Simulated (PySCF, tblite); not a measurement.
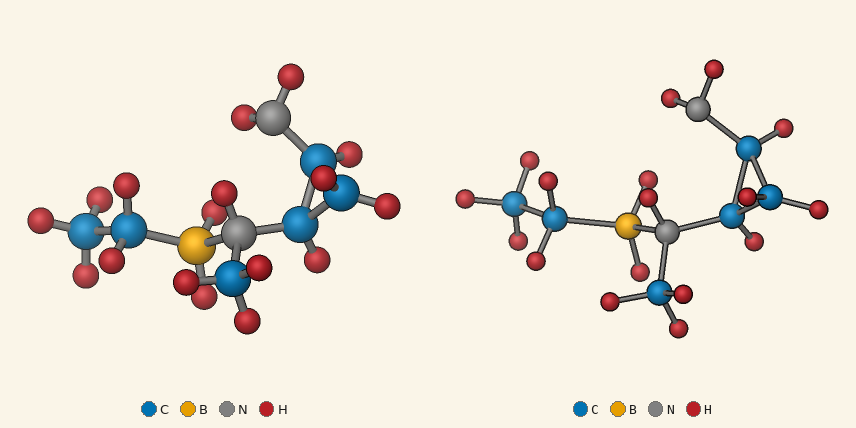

The same structure drawn twice, from different directions.

The computed structure is the end point of a GFN2-xTB optimisation. A GFN2-xTB frequency run at this geometry shows a minimum.

Count the atoms of each element.

Answer. C6H17BN2, 26 atoms: 6 carbon, 17 hydrogen, 1 boron and 2 nitrogen.

Which point group does it belong to?

Answer. C1.

Name some functional groups or characteristic bonds that it holds.

Answer. Among them: primary amine, B–H bond.

Does it have rings?

Answer. Independent rings (smallest set): 1 of 3 members.

More results for the same structure follow; atom numbers are the same in all pictures, views and colours differ.

### Shape

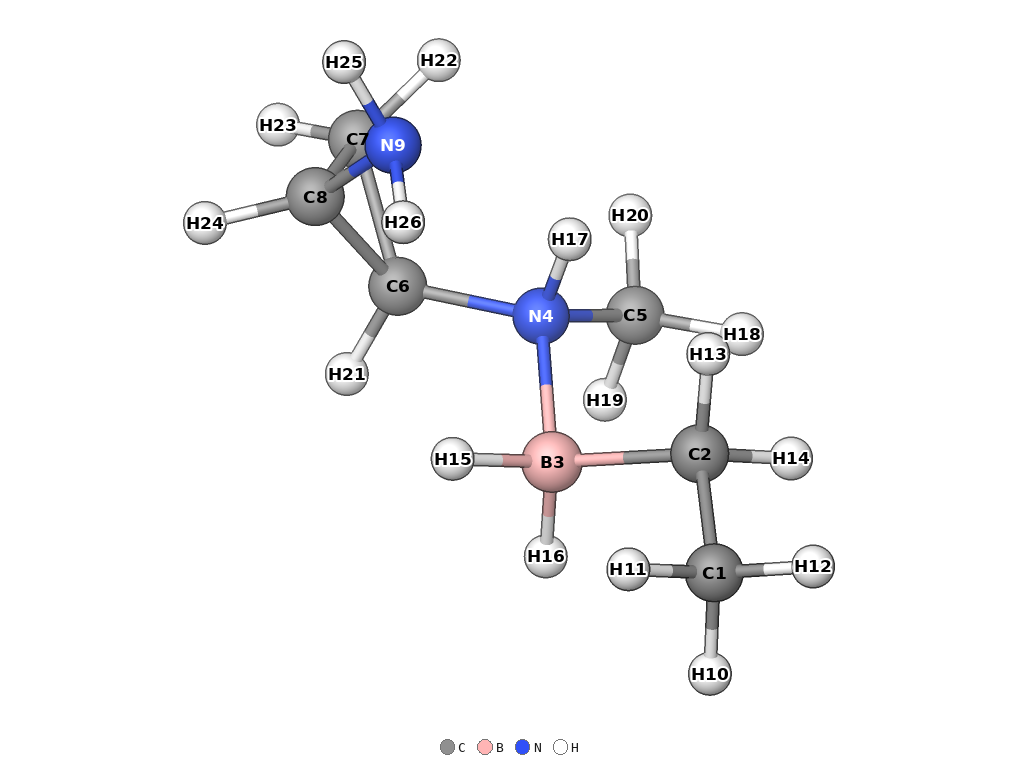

Numbered structure. A GFN2-xTB frequency run at this geometry shows a minimum.

What are the angles C1–C2–H13, C1–C2–H14, B3–C2–H13, B3–N4–C5, B3–N4–H17, N4–B3–H15, N4–B3–H16, N4–C5–H19, N4–C6–C7, C6–C7–C8, C6–C7–H23, C7–C8–H24?

```csv
angle,degrees
C1–C2–H13,107.8
C1–C2–H14,107.4
B3–C2–H13,110.9
B3–N4–C5,113.2
B3–N4–H17,103.7
N4–B3–H15,105.1
N4–B3–H16,106.0
N4–C5–H19,108.8
N4–C6–C7,119.4
C6–C7–C8,59.9
C6–C7–H23,118.8
C7–C8–H24,117.6
```

### NMR shielding

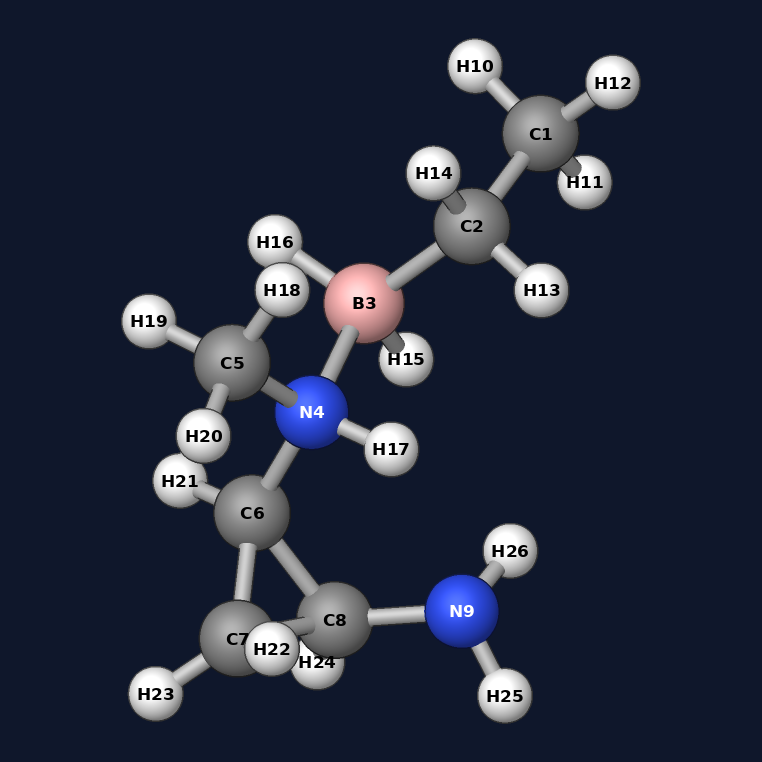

A GFN2-xTB frequency run at this geometry shows a minimum. Properties computed with GIAO PBE0/pcSseg-1 NMR shielding, non-relativistic, gas phase (PySCF 2.14.0). Principal shieldings σ11 ≤ σ22 ≤ σ33, span Ω = σ33 − σ11, skew κ = 3(σiso − σ22)/Ω.

Which C atom has the most anisotropic shielding?

Answer. C6, with a span of 93 ppm.

Give the shielding tensors of the C atoms.

```json
{"atom": "C1", "σ11": "163.5", "σ22": "167.2", "σ33": "187.6", "σiso": "172.8", "Ω": "24.1", "κ": "0.69"}
{"atom": "C2", "σ11": "159.7", "σ22": "171.9", "σ33": "181.1", "σiso": "170.9", "Ω": "21.4", "κ": "−0.14"}
{"atom": "C5", "σ11": "122.5", "σ22": "134.5", "σ33": "185.9", "σiso": "147.6", "Ω": "63.4", "κ": "0.62"}
{"atom": "C6", "σ11": "104.9", "σ22": "128.3", "σ33": "197.6", "σiso": "143.6", "Ω": "92.7", "κ": "0.50"}
{"atom": "C7", "σ11": "142.7", "σ22": "162.5", "σ33": "205.5", "σiso": "170.2", "Ω": "62.8", "κ": "0.37"}
{"atom": "C8", "σ11": "130.2", "σ22": "137.6", "σ33": "199.2", "σiso": "155.7", "Ω": "69.0", "κ": "0.79"}
```

Shieldings and span in ppm.

### Charges

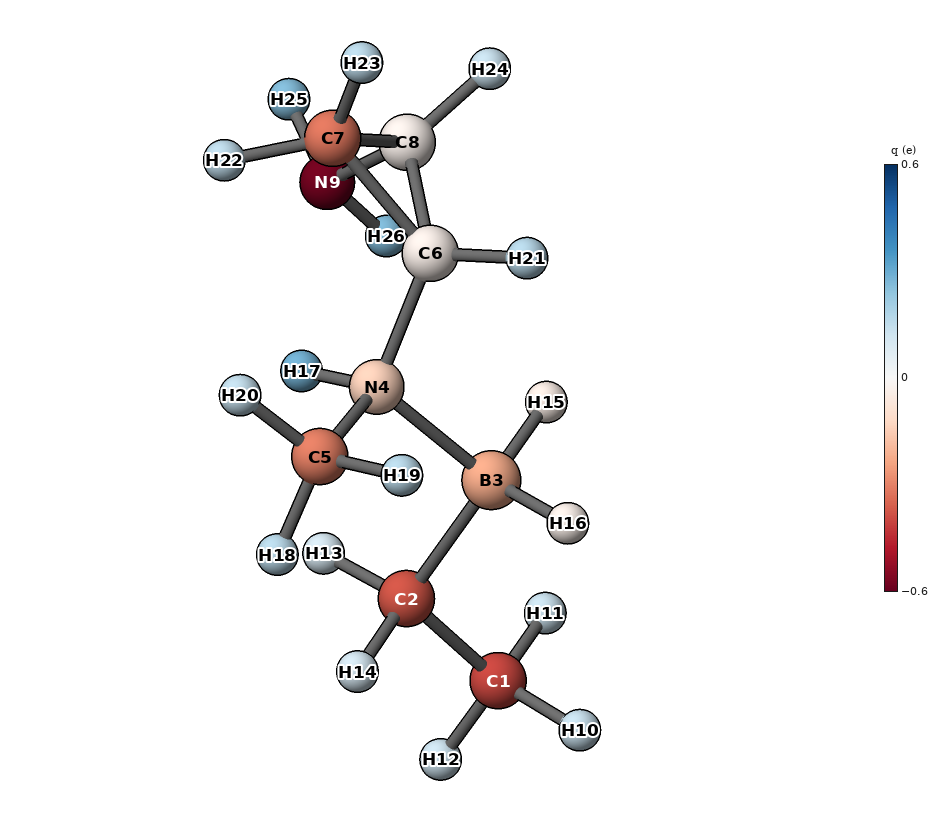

Atoms are coloured by their IAO charges. A GFN2-xTB frequency run at this geometry shows a minimum. Level of theory: PBE0/pcSseg-1, gas phase (PySCF 2.14.0).

List the IAO charges.

```
atom  value (e)
  C1      −0.40
  C2      −0.37
  B3      −0.22
  N4      −0.14
  C5      −0.30
  C6      −0.04
  C7      −0.32
  C8      −0.03
  N9      −0.57
 H10       0.13
 H11       0.13
 H12       0.12
 H13       0.10
 H14       0.10
 H15      −0.04
 H16      −0.03
 H17       0.28
 H18       0.16
 H19       0.16
 H20       0.14
 H21       0.16
 H22       0.15
 H23       0.16
 H24       0.13
 H25       0.26
 H26       0.26
```

### Quadrupole coupling

A GFN2-xTB frequency run at this geometry shows a minimum. Electric field gradients from the ground-state density, PBE0/pcSseg-1 (PySCF 2.14.0), non-relativistic apart from any core potentials.

Give the largest field-gradient component, the quadrupole coupling constant and the asymmetry for 11B at B3 (Q = 40.59 mb), 14N at N4 (Q = 20.44 mb), 14N at N9 (Q = 20.44 mb).

```tsv
atom	V_zz (a.u.)	e²qQ/h (MHz)	η
B3	0.257	2.45	0.05
N4	−0.579	−2.78	0.41
N9	−1.094	−5.25	0.19
```

### Electronic properties

A GFN2-xTB frequency run at this geometry shows a minimum. Level of theory: PBE0/pcSseg-1, gas phase (PySCF 2.14.0).

Give the HOMO energy (Kohn–Sham orbital) at this level.

Answer. −7.05 eV.

Give the HOMO–LUMO gap at this level.

Answer. 8.16 eV.

Estimate the dipole moment.

Answer. 5.19 D.

The geometry is semi-empirical. Around B such bond lengths and angles can be off by a tenth of an ångström or more and by several degrees, and values that hang on the shape move with them.

Wall-clock times with 26 atoms in the input: PBE0/pcSseg-1 NMR shielding in PySCF, 92 s, on one thread of Arm Neoverse V1. The times give a sense of scale. The hosts were shared, so the times are rough.
